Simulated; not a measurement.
**Molecular dynamics of CH3BClF (part 1 of 2)**

The run: molecular dynamics of CH3BClF. Method and program: RKS PBE0-D4/6-31G*.

It belongs to a series of runs on one base structure; here: dynamics from the start. Figures and captions count atoms from 1; the log counts them from 0 in places.

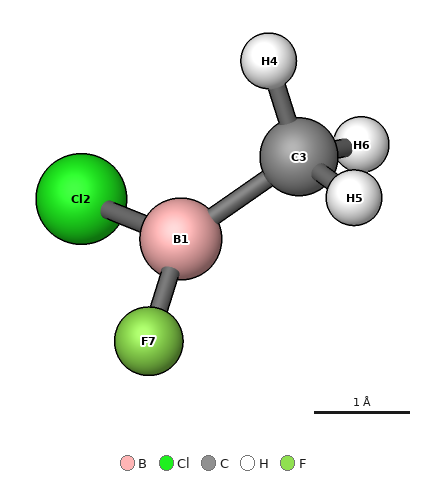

Fig. 1: The input geometry (ball-and-stick view, seen at a tilt; atoms are numbered from 1 in the order of the input).

**Input file**
```yaml
crystal:
  periodic: [false, false, false]
  atoms:
    - { symbol: B, position_ang: [0.022902, 0.02829, 0.001859] }
    - { symbol: Cl, position_ang: [-0.020457, -0.270834, 1.743437] }
    - { symbol: C, position_ang: [1.363678, 0.008546, -0.792229] }
    - { symbol: H, position_ang: [1.812598, -0.99195, -0.744021] }
    - { symbol: H, position_ang: [1.22802, 0.278345, -1.843371] }
    - { symbol: H, position_ang: [2.09449, 0.689199, -0.3397] }
    - { symbol: F, position_ang: [-1.139231, 0.258304, -0.581774] }
basis:
  gaussian: { orbitals: "6-31G*" }
hamiltonian:
  xc: pbe0
  dispersion: d4
md:
  timestep: 0.5
  n_steps: 100
  ensemble: nvt_nose_hoover
  temperature: 700.0
  initial_velocities: maxwell_boltzmann
  seed: 600712
```

Run on 1 thread of Arm Neoverse V1, 24 GiB of memory available, shared host.

Launch command:
```bash
dft run input.yaml --threads 1 --pin off --max-ram 2048MiB --backend cpu --events-out ev --progress --plain --runs-dir out
```

**The program's output**
```
Engine: dft, aarch64-unknown-linux-gnu
Functional definition: PBE0
  parameter a = 0.25
  parameter kappa = 0.804
  parameter beta = 0.06672455060314922
  exchange = (1 - a)*pbe_x(kappa = kappa, mu = beta*pi^2/3) + a*exact_x
  correlation = pbe_c(beta = beta)
755 factors; integrals over basis functions are off by at most 3.9e-4 eV
mean field evaluation 1: about -16992.0705 eV, gradient 4.0e1 eV
mean field evaluation 2: about -16991.6097 eV, gradient 4.3e1 eV
mean field evaluation 4: about -16995.3132 eV, gradient 1.1e0 eV
mean field evaluation 8: about -16995.3289 eV, gradient 2.5e-2 eV
mean field -16995.32891868 eV, -624.5668179139 hartree, gradient 1.0e-5 eV, S^2 0.000000; 0 other end points of the search recorded, 0 dependent functions left out
the calculation of the forces begins
reference -16995.32893383 eV, -624.5668184704 hartree; 20, 20 occupied and 50, 50 virtual orbitals, 755 factors
md step     0: t =     0.00 fs  T =   700.0 K  F+E_penalty+E_count = -16995.42349392 eV  E_kin = 0.452410 eV  conserved = -16994.97108392 eV  (24 SCF iters)
these checks for a lower state are left out or cut short: starts, cluster_reference, orbital_swaps, neighbouring_geometries, increment
755 factors; integrals over basis functions are off by at most 3.9e-4 eV
mean field evaluation 16: about -16995.3110 eV, gradient 2.9e-3 eV
mean field -16995.32387887 eV, -624.5666327043 hartree, gradient 1.2e-5 eV, S^2 0.000000; 0 other end points of the search recorded, 0 dependent functions left out
the calculation of the forces begins
reference -16995.32389402 eV, -624.5666332608 hartree; 20, 20 occupied and 50, 50 virtual orbitals, 755 factors
md step     1: t =     0.50 fs  T =   692.4 K  F+E_penalty+E_count = -16995.41847272 eV  E_kin = 0.447487 eV  conserved = -16994.97098603 eV  (28 SCF iters, 3 dispersion substeps)
[... from here on the SCF iterations and repeated set-up lines of each step are left out, up to the last step ...]
md step     2: t =     1.00 fs  T =   670.8 K  F+E_penalty+E_count = -16995.40423791 eV  E_kin = 0.433513 eV  conserved = -16994.97072560 eV  (28 SCF iters, 3 dispersion substeps)
md step     3: t =     1.50 fs  T =   641.2 K  F+E_penalty+E_count = -16995.38476680 eV  E_kin = 0.414384 eV  conserved = -16994.97038487 eV  (28 SCF iters, 3 dispersion substeps)
md step     4: t =     2.00 fs  T =   611.4 K  F+E_penalty+E_count = -16995.36524662 eV  E_kin = 0.395156 eV  conserved = -16994.97009524 eV  (28 SCF iters, 3 dispersion substeps)
md step     5: t =     2.50 fs  T =   588.1 K  F+E_penalty+E_count = -16995.35007709 eV  E_kin = 0.380110 eV  conserved = -16994.96997677 eV  (28 SCF iters, 3 dispersion substeps)
md step     6: t =     3.00 fs  T =   574.1 K  F+E_penalty+E_count = -16995.34107081 eV  E_kin = 0.371018 eV  conserved = -16994.97007064 eV  (28 SCF iters, 3 dispersion substeps)
md step     7: t =     3.50 fs  T =   567.1 K  F+E_penalty+E_count = -16995.33683007 eV  E_kin = 0.366542 eV  conserved = -16994.97031685 eV  (28 SCF iters, 3 dispersion substeps)
md step     8: t =     4.00 fs  T =   561.8 K  F+E_penalty+E_count = -16995.33363662 eV  E_kin = 0.363088 eV  conserved = -16994.97059190 eV  (29 SCF iters, 3 dispersion substeps)
md step     9: t =     4.50 fs  T =   551.7 K  F+E_penalty+E_count = -16995.32730592 eV  E_kin = 0.356590 eV  conserved = -16994.97077701 eV  (29 SCF iters, 3 dispersion substeps)
md step    10: t =     5.00 fs  T =   532.7 K  F+E_penalty+E_count = -16995.31500318 eV  E_kin = 0.344277 eV  conserved = -16994.97080879 eV  (29 SCF iters, 3 dispersion substeps)
md step    11: t =     5.50 fs  T =   503.9 K  F+E_penalty+E_count = -16995.29624863 eV  E_kin = 0.325665 eV  conserved = -16994.97069001 eV  (29 SCF iters, 3 dispersion substeps)
md step    12: t =     6.00 fs  T =   468.2 K  F+E_penalty+E_count = -16995.27291444 eV  E_kin = 0.302577 eV  conserved = -16994.97047077 eV  (29 SCF iters, 3 dispersion substeps)
md step    13: t =     6.50 fs  T =   430.8 K  F+E_penalty+E_count = -16995.24847482 eV  E_kin = 0.278418 eV  conserved = -16994.97021977 eV  (29 SCF iters, 3 dispersion substeps)
md step    14: t =     7.00 fs  T =   397.8 K  F+E_penalty+E_count = -16995.22693325 eV  E_kin = 0.257127 eV  conserved = -16994.97000215 eV  (29 SCF iters, 3 dispersion substeps)
md step    15: t =     7.50 fs  T =   374.7 K  F+E_penalty+E_count = -16995.21177977 eV  E_kin = 0.242145 eV  conserved = -16994.96986719 eV  (24 SCF iters, 3 dispersion substeps)
md step    16: t =     8.00 fs  T =   364.6 K  F+E_penalty+E_count = -16995.20518881 eV  E_kin = 0.235617 eV  conserved = -16994.96984334 eV  (23 SCF iters, 3 dispersion substeps)
md step    17: t =     8.50 fs  T =   368.1 K  F+E_penalty+E_count = -16995.20755153 eV  E_kin = 0.237932 eV  conserved = -16994.96993667 eV  (25 SCF iters, 3 dispersion substeps)
md step    18: t =     9.00 fs  T =   383.1 K  F+E_penalty+E_count = -16995.21737678 eV  E_kin = 0.247616 eV  conserved = -16994.97013006 eV  (28 SCF iters, 3 dispersion substeps)
md step    19: t =     9.50 fs  T =   404.8 K  F+E_penalty+E_count = -16995.23157581 eV  E_kin = 0.261623 eV  conserved = -16994.97038269 eV  (28 SCF iters, 3 dispersion substeps)
md step    20: t =    10.00 fs  T =   427.0 K  F+E_penalty+E_count = -16995.24613175 eV  E_kin = 0.275999 eV  conserved = -16994.97063232 eV  (28 SCF iters, 3 dispersion substeps)
md step    21: t =    10.50 fs  T =   443.9 K  F+E_penalty+E_count = -16995.25710426 eV  E_kin = 0.286877 eV  conserved = -16994.97080431 eV  (28 SCF iters, 3 dispersion substeps)
md step    22: t =    11.00 fs  T =   451.2 K  F+E_penalty+E_count = -16995.26180376 eV  E_kin = 0.291634 eV  conserved = -16994.97083257 eV  (28 SCF iters, 3 dispersion substeps)
md step    23: t =    11.50 fs  T =   448.5 K  F+E_penalty+E_count = -16995.25979650 eV  E_kin = 0.289860 eV  conserved = -16994.97069111 eV  (28 SCF iters, 3 dispersion substeps)
md step    24: t =    12.00 fs  T =   438.9 K  F+E_penalty+E_count = -16995.25326454 eV  E_kin = 0.283693 eV  conserved = -16994.97042182 eV  (28 SCF iters, 3 dispersion substeps)
md step    25: t =    12.50 fs  T =   428.8 K  F+E_penalty+E_count = -16995.24632461 eV  E_kin = 0.277139 eV  conserved = -16994.97013433 eV  (28 SCF iters, 3 dispersion substeps)
md step    26: t =    13.00 fs  T =   424.6 K  F+E_penalty+E_count = -16995.24334065 eV  E_kin = 0.274430 eV  conserved = -16994.96996209 eV  (28 SCF iters, 3 dispersion substeps)
md step    27: t =    13.50 fs  T =   430.3 K  F+E_penalty+E_count = -16995.24690716 eV  E_kin = 0.278075 eV  conserved = -16994.96999142 eV  (29 SCF iters, 3 dispersion substeps)
md step    28: t =    14.00 fs  T =   445.0 K  F+E_penalty+E_count = -16995.25655653 eV  E_kin = 0.287621 eV  conserved = -16994.97021128 eV  (29 SCF iters, 3 dispersion substeps)
md step    29: t =    14.50 fs  T =   463.9 K  F+E_penalty+E_count = -16995.26892311 eV  E_kin = 0.299802 eV  conserved = -16994.97052258 eV  (29 SCF iters, 3 dispersion substeps)
md step    30: t =    15.00 fs  T =   479.6 K  F+E_penalty+E_count = -16995.27923011 eV  E_kin = 0.309970 eV  conserved = -16994.97079741 eV  (29 SCF iters, 3 dispersion substeps)
md step    31: t =    15.50 fs  T =   485.8 K  F+E_penalty+E_count = -16995.28323613 eV  E_kin = 0.313977 eV  conserved = -16994.97094115 eV  (29 SCF iters, 3 dispersion substeps)
md step    32: t =    16.00 fs  T =   479.1 K  F+E_penalty+E_count = -16995.27870685 eV  E_kin = 0.309615 eV  conserved = -16994.97092276 eV  (29 SCF iters, 3 dispersion substeps)
md step    33: t =    16.50 fs  T =   459.8 K  F+E_penalty+E_count = -16995.26593651 eV  E_kin = 0.297150 eV  conserved = -16994.97076771 eV  (29 SCF iters, 3 dispersion substeps)
md step    34: t =    17.00 fs  T =   431.7 K  F+E_penalty+E_count = -16995.24738292 eV  E_kin = 0.278977 eV  conserved = -16994.97053443 eV  (30 SCF iters, 3 dispersion substeps)
md step    35: t =    17.50 fs  T =   400.4 K  F+E_penalty+E_count = -16995.22676492 eV  E_kin = 0.258746 eV  conserved = -16994.97029012 eV  (24 SCF iters, 3 dispersion substeps)
md step    36: t =    18.00 fs  T =   371.8 K  F+E_penalty+E_count = -16995.20799855 eV  E_kin = 0.240315 eV  conserved = -16994.97009357 eV  (30 SCF iters, 3 dispersion substeps)
md step    37: t =    18.50 fs  T =   350.9 K  F+E_penalty+E_count = -16995.19424506 eV  E_kin = 0.226802 eV  conserved = -16994.96998707 eV  (30 SCF iters, 3 dispersion substeps)
md step    38: t =    19.00 fs  T =   340.3 K  F+E_penalty+E_count = -16995.18722142 eV  E_kin = 0.219909 eV  conserved = -16994.96999193 eV  (29 SCF iters, 3 dispersion substeps)
md step    39: t =    19.50 fs  T =   339.7 K  F+E_penalty+E_count = -16995.18685224 eV  E_kin = 0.219563 eV  conserved = -16994.97010638 eV  (30 SCF iters, 3 dispersion substeps)
md step    40: t =    20.00 fs  T =   346.5 K  F+E_penalty+E_count = -16995.19130626 eV  E_kin = 0.223966 eV  conserved = -16994.97030334 eV  (29 SCF iters, 3 dispersion substeps)
md step    41: t =    20.50 fs  T =   355.9 K  F+E_penalty+E_count = -16995.19744603 eV  E_kin = 0.230033 eV  conserved = -16994.97053041 eV  (28 SCF iters, 3 dispersion substeps)
md step    42: t =    21.00 fs  T =   362.4 K  F+E_penalty+E_count = -16995.20167856 eV  E_kin = 0.234244 eV  conserved = -16994.97071568 eV  (28 SCF iters, 3 dispersion substeps)
md step    43: t =    21.50 fs  T =   361.7 K  F+E_penalty+E_count = -16995.20109344 eV  E_kin = 0.233761 eV  conserved = -16994.97078535 eV  (28 SCF iters, 3 dispersion substeps)
md step    44: t =    22.00 fs  T =   352.1 K  F+E_penalty+E_count = -16995.19460164 eV  E_kin = 0.227535 eV  conserved = -16994.97069321 eV  (28 SCF iters, 3 dispersion substeps)
md step    45: t =    22.50 fs  T =   335.7 K  F+E_penalty+E_count = -16995.18361678 eV  E_kin = 0.216965 eV  conserved = -16994.97045305 eV  (28 SCF iters, 3 dispersion substeps)
md step    46: t =    23.00 fs  T =   318.2 K  F+E_penalty+E_count = -16995.17180797 eV  E_kin = 0.205630 eV  conserved = -16994.97014991 eV  (29 SCF iters, 3 dispersion substeps)
md step    47: t =    23.50 fs  T =   306.4 K  F+E_penalty+E_count = -16995.16377984 eV  E_kin = 0.198009 eV  conserved = -16994.96991138 eV  (28 SCF iters, 3 dispersion substeps)
md step    48: t =    24.00 fs  T =   305.8 K  F+E_penalty+E_count = -16995.16313852 eV  E_kin = 0.197607 eV  conserved = -16994.96984340 eV  (28 SCF iters, 3 dispersion substeps)
md step    49: t =    24.50 fs  T =   317.8 K  F+E_penalty+E_count = -16995.17089712 eV  E_kin = 0.205418 eV  conserved = -16994.96997220 eV  (28 SCF iters, 3 dispersion substeps)
md step    50: t =    25.00 fs  T =   339.7 K  F+E_penalty+E_count = -16995.18507349 eV  E_kin = 0.219528 eV  conserved = -16994.97023470 eV  (29 SCF iters, 3 dispersion substeps)
md step    51: t =    25.50 fs  T =   365.2 K  F+E_penalty+E_count = -16995.20162905 eV  E_kin = 0.236014 eV  conserved = -16994.97052014 eV  (29 SCF iters, 3 dispersion substeps)
md step    52: t =    26.00 fs  T =   387.7 K  F+E_penalty+E_count = -16995.21614678 eV  E_kin = 0.250563 eV  conserved = -16994.97072728 eV  (25 SCF iters, 3 dispersion substeps)
md step    53: t =    26.50 fs  T =   402.3 K  F+E_penalty+E_count = -16995.22539782 eV  E_kin = 0.259995 eV  conserved = -16994.97080112 eV  (29 SCF iters, 3 dispersion substeps)
md step    54: t =    27.00 fs  T =   407.2 K  F+E_penalty+E_count = -16995.22822323 eV  E_kin = 0.263150 eV  conserved = -16994.97073892 eV  (29 SCF iters, 3 dispersion substeps)
md step    55: t =    27.50 fs  T =   403.8 K  F+E_penalty+E_count = -16995.22560592 eV  E_kin = 0.260968 eV  conserved = -16994.97057702 eV  (29 SCF iters, 3 dispersion substeps)
md step    56: t =    28.00 fs  T =   396.0 K  F+E_penalty+E_count = -16995.22011948 eV  E_kin = 0.255963 eV  conserved = -16994.97037150 eV  (30 SCF iters, 3 dispersion substeps)
md step    57: t =    28.50 fs  T =   388.9 K  F+E_penalty+E_count = -16995.21504998 eV  E_kin = 0.251361 eV  conserved = -16994.97018033 eV  (30 SCF iters, 3 dispersion substeps)
md step    58: t =    29.00 fs  T =   387.1 K  F+E_penalty+E_count = -16995.21346566 eV  E_kin = 0.250185 eV  conserved = -16994.97005198 eV  (30 SCF iters, 3 dispersion substeps)
md step    59: t =    29.50 fs  T =   393.7 K  F+E_penalty+E_count = -16995.21743029 eV  E_kin = 0.254470 eV  conserved = -16994.97001816 eV  (30 SCF iters, 3 dispersion substeps)
md step    60: t =    30.00 fs  T =   409.7 K  F+E_penalty+E_count = -16995.22748663 eV  E_kin = 0.264757 eV  conserved = -16994.97008933 eV  (29 SCF iters, 3 dispersion substeps)
md step    61: t =    30.50 fs  T =   433.1 K  F+E_penalty+E_count = -16995.24248680 eV  E_kin = 0.279917 eV  conserved = -16994.97025204 eV  (29 SCF iters, 3 dispersion substeps)
md step    62: t =    31.00 fs  T =   460.1 K  F+E_penalty+E_count = -16995.25981402 eV  E_kin = 0.297376 eV  conserved = -16994.97046813 eV  (29 SCF iters, 3 dispersion substeps)
md step    63: t =    31.50 fs  T =   485.4 K  F+E_penalty+E_count = -16995.27600173 eV  E_kin = 0.313727 eV  conserved = -16994.97067808 eV  (29 SCF iters, 3 dispersion substeps)
md step    64: t =    32.00 fs  T =   503.9 K  F+E_penalty+E_count = -16995.28768113 eV  E_kin = 0.325668 eV  conserved = -16994.97081323 eV  (29 SCF iters, 3 dispersion substeps)
md step    65: t =    32.50 fs  T =   512.2 K  F+E_penalty+E_count = -16995.29265495 eV  E_kin = 0.331050 eV  conserved = -16994.97081835 eV  (29 SCF iters, 3 dispersion substeps)
md step    66: t =    33.00 fs  T =   510.1 K  F+E_penalty+E_count = -16995.29074335 eV  E_kin = 0.329698 eV  conserved = -16994.97067904 eV  (28 SCF iters, 3 dispersion substeps)
md step    67: t =    33.50 fs  T =   500.7 K  F+E_penalty+E_count = -16995.28398658 eV  E_kin = 0.323601 eV  conserved = -16994.97043962 eV  (28 SCF iters, 3 dispersion substeps)
md step    68: t =    34.00 fs  T =   489.3 K  F+E_penalty+E_count = -16995.27595657 eV  E_kin = 0.316235 eV  conserved = -16994.97019319 eV  (28 SCF iters, 3 dispersion substeps)
md step    69: t =    34.50 fs  T =   481.5 K  F+E_penalty+E_count = -16995.27035025 eV  E_kin = 0.311197 eV  conserved = -16994.97003913 eV  (28 SCF iters, 3 dispersion substeps)
md step    70: t =    35.00 fs  T =   480.8 K  F+E_penalty+E_count = -16995.26948986 eV  E_kin = 0.310758 eV  conserved = -16994.97003411 eV  (25 SCF iters, 3 dispersion substeps)
md step    71: t =    35.50 fs  T =   487.4 K  F+E_penalty+E_count = -16995.27345886 eV  E_kin = 0.315018 eV  conserved = -16994.97016769 eV  (28 SCF iters, 3 dispersion substeps)
md step    72: t =    36.00 fs  T =   498.3 K  F+E_penalty+E_count = -16995.28024316 eV  E_kin = 0.322033 eV  conserved = -16994.97037540 eV  (28 SCF iters, 3 dispersion substeps)
md step    73: t =    36.50 fs  T =   508.7 K  F+E_penalty+E_count = -16995.28669719 eV  E_kin = 0.328741 eV  conserved = -16994.97057424 eV  (28 SCF iters, 3 dispersion substeps)
md step    74: t =    37.00 fs  T =   514.0 K  F+E_penalty+E_count = -16995.28981260 eV  E_kin = 0.332199 eV  conserved = -16994.97069621 eV  (28 SCF iters, 3 dispersion substeps)
md step    75: t =    37.50 fs  T =   511.6 K  F+E_penalty+E_count = -16995.28777396 eV  E_kin = 0.330621 eV  conserved = -16994.97070747 eV  (28 SCF iters, 3 dispersion substeps)
md step    76: t =    38.00 fs  T =   501.2 K  F+E_penalty+E_count = -16995.28049687 eV  E_kin = 0.323911 eV  conserved = -16994.97061122 eV  (29 SCF iters, 3 dispersion substeps)
md step    77: t =    38.50 fs  T =   485.3 K  F+E_penalty+E_count = -16995.26958640 eV  E_kin = 0.313636 eV  conserved = -16994.97044032 eV  (30 SCF iters, 3 dispersion substeps)
md step    78: t =    39.00 fs  T =   468.1 K  F+E_penalty+E_count = -16995.25782486 eV  E_kin = 0.302525 eV  conserved = -16994.97024411 eV  (30 SCF iters, 3 dispersion substeps)
md step    79: t =    39.50 fs  T =   454.4 K  F+E_penalty+E_count = -16995.24839077 eV  E_kin = 0.293705 eV  conserved = -16994.97007472 eV  (29 SCF iters, 3 dispersion substeps)
md step    80: t =    40.00 fs  T =   448.5 K  F+E_penalty+E_count = -16995.24402618 eV  E_kin = 0.289881 eV  conserved = -16994.96997549 eV  (29 SCF iters, 3 dispersion substeps)
md step    81: t =    40.50 fs  T =   452.8 K  F+E_penalty+E_count = -16995.24633926 eV  E_kin = 0.292644 eV  conserved = -16994.96997334 eV  (28 SCF iters, 3 dispersion substeps)
md step    82: t =    41.00 fs  T =   467.3 K  F+E_penalty+E_count = -16995.25537479 eV  E_kin = 0.302042 eV  conserved = -16994.97007284 eV  (29 SCF iters, 3 dispersion substeps)
md step    83: t =    41.50 fs  T =   489.7 K  F+E_penalty+E_count = -16995.26954314 eV  E_kin = 0.316516 eV  conserved = -16994.97025393 eV  (28 SCF iters, 3 dispersion substeps)
md step    84: t =    42.00 fs  T =   515.6 K  F+E_penalty+E_count = -16995.28595034 eV  E_kin = 0.333223 eV  conserved = -16994.97047203 eV  (28 SCF iters, 3 dispersion substeps)
md step    85: t =    42.50 fs  T =   539.6 K  F+E_penalty+E_count = -16995.30111580 eV  E_kin = 0.348744 eV  conserved = -16994.97066484 eV  (27 SCF iters, 3 dispersion substeps)
md step    86: t =    43.00 fs  T =   557.1 K  F+E_penalty+E_count = -16995.31195884 eV  E_kin = 0.360059 eV  conserved = -16994.97076832 eV  (27 SCF iters, 3 dispersion substeps)
md step    87: t =    43.50 fs  T =   565.5 K  F+E_penalty+E_count = -16995.31679335 eV  E_kin = 0.365514 eV  conserved = -16994.97074146 eV  (28 SCF iters, 3 dispersion substeps)
md step    88: t =    44.00 fs  T =   565.4 K  F+E_penalty+E_count = -16995.31595084 eV  E_kin = 0.365427 eV  conserved = -16994.97058985 eV  (25 SCF iters, 3 dispersion substeps)
md step    89: t =    44.50 fs  T =   560.1 K  F+E_penalty+E_count = -16995.31168436 eV  E_kin = 0.361983 eV  conserved = -16994.97037162 eV  (28 SCF iters, 3 dispersion substeps)
md step    90: t =    45.00 fs  T =   554.5 K  F+E_penalty+E_count = -16995.30727665 eV  E_kin = 0.358376 eV  conserved = -16994.97017521 eV  (28 SCF iters, 3 dispersion substeps)
md step    91: t =    45.50 fs  T =   553.1 K  F+E_penalty+E_count = -16995.30569411 eV  E_kin = 0.357495 eV  conserved = -16994.97007822 eV  (28 SCF iters, 3 dispersion substeps)
md step    92: t =    46.00 fs  T =   558.2 K  F+E_penalty+E_count = -16995.30840586 eV  E_kin = 0.360786 eV  conserved = -16994.97011151 eV  (28 SCF iters, 3 dispersion substeps)
md step    93: t =    46.50 fs  T =   569.0 K  F+E_penalty+E_count = -16995.31489471 eV  E_kin = 0.367759 eV  conserved = -16994.97025270 eV  (28 SCF iters, 3 dispersion substeps)
md step    94: t =    47.00 fs  T =   582.2 K  F+E_penalty+E_count = -16995.32298260 eV  E_kin = 0.376301 eV  conserved = -16994.97044341 eV  (28 SCF iters, 3 dispersion substeps)
md step    95: t =    47.50 fs  T =   593.4 K  F+E_penalty+E_count = -16995.32972191 eV  E_kin = 0.383530 eV  conserved = -16994.97061577 eV  (29 SCF iters, 3 dispersion substeps)
md step    96: t =    48.00 fs  T =   598.5 K  F+E_penalty+E_count = -16995.33245066 eV  E_kin = 0.386835 eV  conserved = -16994.97071489 eV  (29 SCF iters, 3 dispersion substeps)
md step    97: t =    48.50 fs  T =   595.3 K  F+E_penalty+E_count = -16995.32965629 eV  E_kin = 0.384724 eV  conserved = -16994.97071282 eV  (29 SCF iters, 3 dispersion substeps)
md step    98: t =    49.00 fs  T =   583.7 K  F+E_penalty+E_count = -16995.32141939 eV  E_kin = 0.377264 eV  conserved = -16994.97061377 eV  (29 SCF iters, 3 dispersion substeps)
md step    99: t =    49.50 fs  T =   566.3 K  F+E_penalty+E_count = -16995.30935567 eV  E_kin = 0.366030 eV  conserved = -16994.97044910 eV  (30 SCF iters, 3 dispersion substeps)
these checks for a lower state are left out or cut short: starts, cluster_reference, orbital_swaps, neighbouring_geometries, increment
755 factors; integrals over basis functions are off by at most 4.3e-4 eV
mean field -16995.20177628 eV, -624.5621455169 hartree, gradient 1.1e-5 eV, S^2 0.000000; 0 other end points of the search recorded, 0 dependent functions left out
the calculation of the forces begins
reference -16995.20179147 eV, -624.5621460750 hartree; 20, 20 occupied and 50, 50 virtual orbitals, 755 factors
755 factors; integrals over basis functions are off by at most 4.3e-4 eV
mean field evaluation 800: about -16995.2018 eV, gradient 6.4e-5 eV
mean field -16995.20177628 eV, -624.5621455169 hartree, gradient 1.1e-5 eV, S^2 0.000000; 1 other end points of the search recorded, 0 dependent functions left out
the calculation of the forces begins
reference -16995.20179147 eV, -624.5621460750 hartree; 20, 20 occupied and 50, 50 virtual orbitals, 755 factors
md step   100: t =    50.00 fs  T =   547.2 K  F+E_penalty+E_count = -16995.29612439 eV  E_kin = 0.353630 eV  conserved = -16994.97026613 eV  (25 SCF iters, 3 dispersion substeps)
```

The PBE0-D4/6-31G* dynamics run behind this (7 atoms in its input) needed 4.1 min of wall time on one thread of Arm Neoverse V1. The machine was shared, and the program was a development build.
